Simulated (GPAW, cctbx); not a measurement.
# Structure factors of BaOsO₃ by PBE, LDA and RPBE

BaOsO₃, cubic, space group Pm3̄m (No. 221); a = 4.037 Å. The same cell was run with PBE, LDA and RPBE in GPAW, and the bars show how far three structure factors of the conventional cell lie from those by PBE. The geometry is the one relaxed with PBE. Core electrons are frozen as in free atoms.

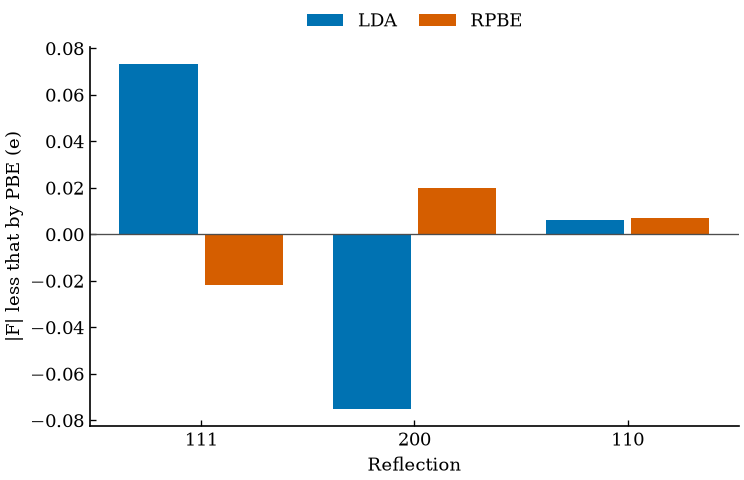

```
functional  F(111) (e)  F(200) (e)  F(110) (e)
       PBE       2.627     117.068     105.953
       LDA       2.700     116.993     105.959
      RPBE       2.605     117.088     105.960
```

The largest difference is −0.075 e, by LDA on 200. For comparison, bonding itself changes |F| of 200 by 0.365 e with PBE, so the choice of functional is a small correction to it. Whether BaOsO₃ takes this structure at room conditions isn't tested here.

Unless a measurement is named, the values are calculated.

Wall times of the underlying runs (BaOsO3), on shared hosts:

| program | run | level | atoms | k-mesh | cutoff | hardware | wall time |
| --- | --- | --- | --- | --- | --- | --- | --- |
| GPAW | SCF and density | PBE | 5 | 5×5×5 | 550 eV | 4 MPI ranks of Arm Neoverse V2 | 7.5 s |
| GPAW | SCF and density | LDA | 5 | 5×5×5 | 550 eV | 4 MPI ranks of Arm Neoverse V2 | 7 s |
| GPAW | SCF and density | RPBE | 5 | 5×5×5 | 550 eV | 4 MPI ranks of Arm Neoverse V2 | 7.5 s |
| cctbx | structure factors | – | – | – | – | 1 thread of Arm Neoverse V2 | 0.23 s |

Each time is that of one step. Some steps read the files of earlier runs, which need not all be listed here.
